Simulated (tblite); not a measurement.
Geometry relaxation, with input and output: C$_{5}$H$_{9}$OPSi (part 2 of 2)

Continued. System: C$_{5}$H$_{9}$OPSi. Method: GFN2-xTB geometry optimisation, gas phase (tblite 0.8.0). 

Geometry of the input (Å):
```
C  -1.6780  1.7338  -0.5310
P  -1.0856  0.2999  0.4360
Si -2.1578  -1.5583  0.1577
C  0.7288  0.1438  0.4290
C  1.4949  -0.3163  -0.6172
C  2.7987  -0.2699  -0.1907
C  2.7423  0.2143  1.1200
O  1.4990  0.4429  1.4571
H  -0.7777  2.2550  -0.9221
H  -2.2267  2.3971  0.1848
H  -2.3833  1.4565  -1.3440
H  -2.1628  -2.2740  1.4604
H  -1.6817  -2.4160  -0.9154
H  -3.6020  -1.2615  -0.0948
H  1.1783  -0.6336  -1.6021
H  3.6585  -0.5488  -0.7465
H  3.6482  0.3472  1.7089
```

**Trajectory as extended XYZ, continued**
```
17
Properties=species:S:1:pos:R:3:forces:R:3 step=100 energy=-641.99337
C    -1.5635    1.5691   -0.6660   -0.0030   0.0060   0.0060
P    -1.1154    0.6492    0.8804   -0.0050   0.0060  -0.0040
Si   -2.0213   -1.3427    0.3737   -0.0160   0.0020   0.0080
C     0.5996    0.2460    0.4866    0.0050   0.0030   0.0030
C     1.2902   -0.0424   -0.6609    0.0060   0.0160  -0.0020
C     2.6237   -0.2850   -0.2648    0.0040   0.0140  -0.0040
C     2.6487   -0.1314    1.0874    0.0030  -0.0030  -0.0030
O     1.4326    0.1915    1.5480    0.0020  -0.0280   0.0010
H    -1.0951    2.5523   -0.6410   -0.0020  -0.0060  -0.0020
H    -2.6440    1.6970   -0.6825    0.0110   0.0060  -0.0080
H    -1.2441    1.0414   -1.5608   -0.0140  -0.0140  -0.0040
H    -1.6105   -2.2942    1.4034    0.0100   0.0040  -0.0010
H    -1.6240   -1.8511   -0.9443    0.0040   0.0010   0.0000
H    -3.4721   -1.1528    0.3881   -0.0090  -0.0040   0.0010
H     0.9025   -0.0776   -1.6588   -0.0010   0.0040  -0.0020
H     3.4460   -0.5352   -0.9038    0.0070  -0.0090   0.0100
H     3.4397   -0.2220    1.8055   -0.0010   0.0020  -0.0020
17
Properties=species:S:1:pos:R:3:forces:R:3 step=117 energy=-642.00593
C    -1.5580    1.4942   -0.8178   -0.0610  -0.0220  -0.0380
P    -1.1270    0.7304    0.8126   -0.0570   0.0100  -0.0510
Si   -2.0214   -1.3115    0.5120   -0.0470  -0.0100   0.1040
C     0.5811    0.2838    0.4515    0.0550  -0.0960  -0.0070
C     1.3618    0.2544   -0.6765    0.0890   0.1040   0.0160
C     2.6365   -0.1915   -0.2505   -0.0030   0.0790   0.2030
C     2.5403   -0.3923    1.0952    0.0450  -0.0280  -0.1980
O     1.2993   -0.1185    1.5276    0.0230   0.0840  -0.1510
H    -1.1006    2.4799   -0.8726    0.0120   0.0240  -0.0350
H    -2.6396    1.6068   -0.8802    0.0480   0.0060   0.0470
H    -1.2129    0.8836   -1.6498   -0.0270   0.0120   0.0220
H    -1.3516   -2.1791    1.4794   -0.0030  -0.0460  -0.0450
H    -1.8384   -1.8149   -0.8547    0.0080  -0.0190   0.0250
H    -3.4558   -1.2402    0.8152    0.0880   0.0480  -0.0460
H     1.0877    0.5561   -1.6738    0.0440  -0.1290   0.2160
H     3.5189   -0.3254   -0.8449   -0.0840   0.0070  -0.0430
H     3.2728   -0.7037    1.8173   -0.1290  -0.0230  -0.0190
17
Properties=species:S:1:pos:R:3:forces:R:3 step=134 energy=-642.03333
C    -1.5819    1.4312   -0.9077    0.0100   0.0000   0.0070
P    -1.1217    0.7665    0.7568   -0.0120  -0.0110   0.0230
Si   -2.0067   -1.2961    0.6020   -0.0130  -0.0070  -0.0030
C     0.5832    0.3007    0.4189    0.0100  -0.0160  -0.0020
C     1.4408    0.4416   -0.6390    0.0160   0.0090   0.0330
C     2.6766   -0.0993   -0.2118    0.0090  -0.0030   0.0190
C     2.4852   -0.5202    1.0671    0.0040  -0.0020  -0.0380
O     1.2225   -0.2802    1.4591    0.0160   0.0010  -0.0080
H    -1.0344    2.3560   -1.0819   -0.0090   0.0010  -0.0050
H    -2.6467    1.6537   -0.8955    0.0020  -0.0020  -0.0200
H    -1.3657    0.7205   -1.7025    0.0090   0.0080  -0.0030
H    -1.2652   -2.1836    1.4958   -0.0300   0.0270   0.0110
H    -1.9256   -1.8264   -0.7658   -0.0100  -0.0070   0.0090
H    -3.4125   -1.1744    0.9938    0.0340  -0.0140  -0.0060
H     1.2241    0.8733   -1.5945    0.0030   0.0030   0.0030
H     3.5824   -0.1612   -0.7808   -0.0190   0.0030   0.0000
H     3.1389   -0.9902    1.7760   -0.0170   0.0100  -0.0180
17
Properties=species:S:1:pos:R:3:forces:R:3 step=151 energy=-642.03821
C    -1.5776    1.3899   -0.9676    0.0000  -0.0180  -0.0140
P    -1.1248    0.7909    0.7243   -0.0130   0.0040   0.0150
Si   -2.0103   -1.2773    0.6638    0.0090   0.0010   0.0000
C     0.5804    0.3143    0.4026   -0.0060  -0.0060  -0.0160
C     1.4826    0.5673   -0.5952    0.0130   0.0060  -0.0100
C     2.6901   -0.0509   -0.1943    0.0130  -0.0060  -0.0210
C     2.4414   -0.6209    1.0134    0.0110   0.0020   0.0170
O     1.1692   -0.4011    1.3869    0.0100  -0.0110   0.0200
H    -1.0791    2.3393   -1.1550    0.0070   0.0000   0.0020
H    -2.6528    1.5532   -0.9959    0.0000  -0.0050   0.0080
H    -1.2972    0.6701   -1.7344    0.0080   0.0160   0.0000
H    -1.2282   -2.1339    1.5521   -0.0160   0.0100  -0.0030
H    -2.0007   -1.8432   -0.6925   -0.0060  -0.0050   0.0230
H    -3.3899   -1.1499    1.1338   -0.0010   0.0010  -0.0190
H     1.3172    1.1187   -1.4977   -0.0270   0.0050  -0.0020
H     3.6128   -0.0695   -0.7377    0.0050   0.0140   0.0000
H     3.0597   -1.1850    1.6832   -0.0080  -0.0090   0.0010
17
Properties=species:S:1:pos:R:3:forces:R:3 step=168 energy=-642.04189
C    -1.5663    1.3699   -0.9686    0.0150   0.0010  -0.0060
P    -1.1150    0.7689    0.7242    0.0500   0.0090  -0.0230
Si   -2.0429   -1.2780    0.6871   -0.0060   0.0250  -0.0150
C     0.5872    0.2853    0.3918    0.0130  -0.0190  -0.0150
C     1.4945    0.6018   -0.5838    0.0140   0.0010   0.0040
C     2.7106   -0.0124   -0.2015   -0.0100   0.0030   0.0030
C     2.4616   -0.6435    0.9762   -0.0120  -0.0170  -0.0190
O     1.1800   -0.4698    1.3442    0.0050   0.0300   0.0470
H    -1.0904    2.3342   -1.1453   -0.0180  -0.0290   0.0200
H    -2.6452    1.5037   -1.0039   -0.0010   0.0070  -0.0060
H    -1.2579    0.6661   -1.7399   -0.0090   0.0020   0.0210
H    -1.3466   -2.1091    1.6649   -0.0130   0.0050  -0.0010
H    -1.9772   -1.9097   -0.6367    0.0090  -0.0130   0.0040
H    -3.4455   -1.0725    1.0511   -0.0020  -0.0210   0.0000
H     1.3208    1.1896   -1.4616    0.0000   0.0100   0.0030
H     3.6413    0.0182   -0.7309   -0.0120   0.0040  -0.0060
H     3.0838   -1.2308    1.6229   -0.0220   0.0030  -0.0100
17
Properties=species:S:1:pos:R:3:forces:R:3 step=184 energy=-642.04353
C    -1.5592    1.3685   -0.9486    0.0070   0.0030   0.0030
P    -1.1103    0.7617    0.7417   -0.0080  -0.0050  -0.0040
Si   -2.0517   -1.2796    0.6763    0.0120   0.0070  -0.0030
C     0.5913    0.2864    0.4021    0.0030   0.0050  -0.0060
C     1.4852    0.5987   -0.5874   -0.0090  -0.0120   0.0020
C     2.7062   -0.0113   -0.2165   -0.0080   0.0010   0.0170
C     2.4731   -0.6320    0.9703    0.0060  -0.0130  -0.0190
O     1.1975   -0.4549    1.3563    0.0100   0.0080  -0.0110
H    -1.0727    2.3278   -1.1200   -0.0260  -0.0050  -0.0050
H    -2.6371    1.5105   -0.9865    0.0130   0.0100  -0.0040
H    -1.2534    0.6620   -1.7179   -0.0120   0.0070   0.0000
H    -1.4266   -2.1015    1.7081    0.0040   0.0050   0.0070
H    -1.9060   -1.9397   -0.6282   -0.0030   0.0080   0.0160
H    -3.4725   -1.0651    0.9570    0.0070  -0.0110  -0.0150
H     1.2991    1.1797   -1.4674    0.0030   0.0000   0.0080
H     3.6278    0.0164   -0.7617   -0.0010  -0.0040   0.0080
H     3.1024   -1.2156    1.6124    0.0030  -0.0030   0.0050
17
Properties=species:S:1:pos:R:3:forces:R:3 step=201 energy=-642.04747
C    -1.5833    1.3774   -0.9480    0.0050  -0.0010   0.0060
P    -1.1089    0.7891    0.7428    0.0010  -0.0030  -0.0050
Si   -2.0090   -1.2703    0.7120   -0.0040   0.0000  -0.0050
C     0.5878    0.3025    0.3902    0.0040   0.0040   0.0040
C     1.5016    0.6597   -0.5642    0.0040  -0.0010  -0.0070
C     2.7005   -0.0120   -0.2274   -0.0030  -0.0020  -0.0090
C     2.4357   -0.7129    0.9061   -0.0040   0.0010   0.0020
O     1.1613   -0.5256    1.2922   -0.0030  -0.0040   0.0060
H    -1.1156    2.3433   -1.1312   -0.0020  -0.0020  -0.0070
H    -2.6630    1.5055   -0.9742   -0.0040   0.0020   0.0000
H    -1.2778    0.6712   -1.7174    0.0020   0.0030   0.0020
H    -1.5364   -1.9670    1.9042    0.0010  -0.0030   0.0020
H    -1.6486   -2.0365   -0.4877   -0.0010   0.0010   0.0050
H    -3.4615   -1.0881    0.7420    0.0050   0.0010  -0.0030
H     1.3414    1.3103   -1.3996    0.0010  -0.0010   0.0050
H     3.6293    0.0264   -0.7597   -0.0050   0.0040   0.0020
H     3.0395   -1.3607    1.5101    0.0030   0.0000   0.0010
```

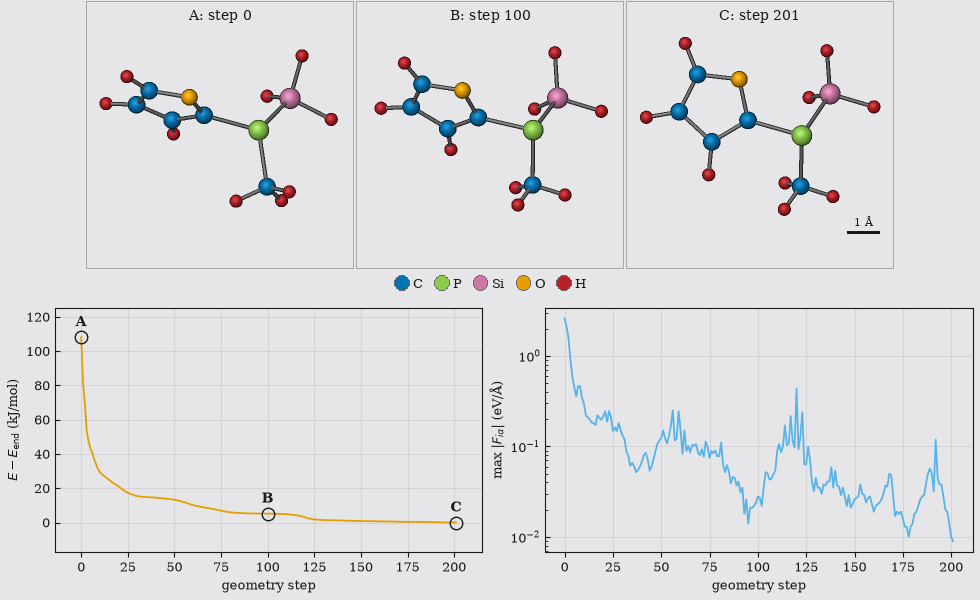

Frames of the relaxation (ball-and-stick view, seen at a tilt) above the curves, on which the letters mark them (steps are counted from 0).

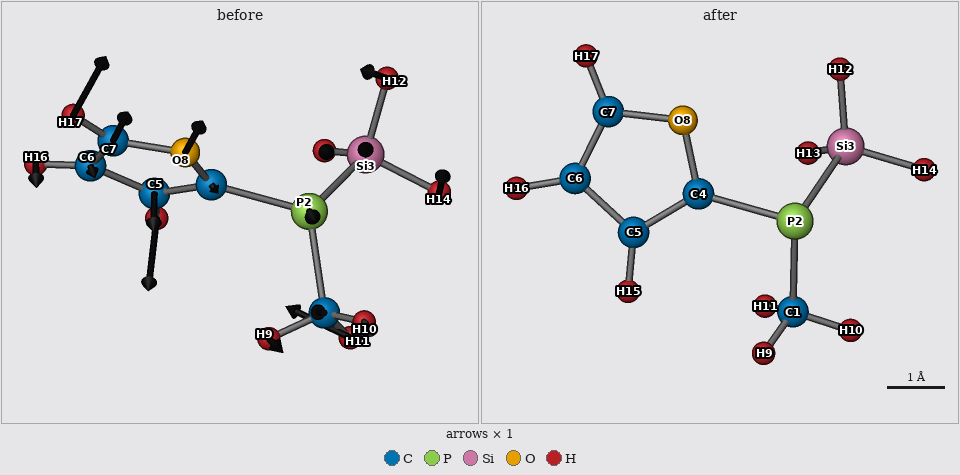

Before (left) and after (right) the relaxation, at one scale (ball-and-stick view, seen at a tilt). The black arrows give the displacements, at true length. After 201 geometry steps the energy has fallen by 108.2 kJ/mol. Largest force component: 2.6 eV/Å at the start, 0.009 eV/Å at the end. The atom that moves furthest after the best rigid fit is H15 (1.98 Å). By element the largest moves are H 1.98 Å, O 1.06 Å, C 1.01 Å, Si 0.61 Å, P 0.57 Å. Among the contacts that change: P2–Si3 2.163 → 2.248 Å, C5–C6 1.373 → 1.415 Å, C6–C7 1.398 → 1.359 Å, C7–O8 1.308 → 1.345 Å. Among the angles that change: Si3–P2–C4 114.8° → 97.3°, C1–P2–Si3 116.4° → 100.1°, C1–P2–C4 112.8° → 98.5°. (Atoms are counted from 1 in the order of the input.)

The GFN2-xTB geometry optimisation behind this (17 atoms in its input) took 1.3 s (wall time) on one thread of Arm Neoverse V2, with a peak memory of 0.18 GiB. The host was shared with other jobs.
